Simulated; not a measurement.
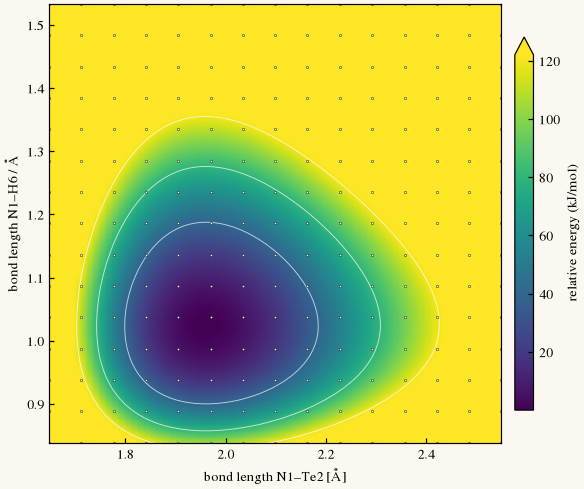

CH2NSTe, SMILES N[Te][C+]=S, charge +1. The first coordinate is: bond length N1–Te2; the second: bond length N1–H6. Nothing is relaxed (all other coordinates rigid). The grid has 15 × 15 points. Energies are in kJ/mol, from the relaxed molecule at the same level. The reference is spin-restricted, which grows unreliable where a bond is stretched far. All numbers below come from an electronic-structure code, RKS SPW92 (LDA)/def2-TZVP.

The picture shows a smooth colour map with a few white contour lines, dots at the grid points, one colour for all values above the top of the scale. Between grid points the surface is interpolated.

**Where is the minimum, and how stiff is the well along each coordinate?**

The interpolated minimum is at bond length N1–Te2 ≈ 1.961 Å, bond length N1–H6 ≈ 1.022 Å. The curvatures there are about 24 eV/Å² and 42 eV/Å², with a cross term of about 0 eV/Å². Round the minimum the two coordinates are nearly uncoupled. (1 eV is 96.5 kJ/mol.)

The run behind this (6 atoms in its input) took 21 min (wall time) on one thread of Arm Neoverse N1. Command: `dft run input.yaml --threads 1 --pin off --max-ram 2560MiB --backend cpu --events-out ev --progress --plain --runs-dir out`. The host was shared, and the program was a development build.
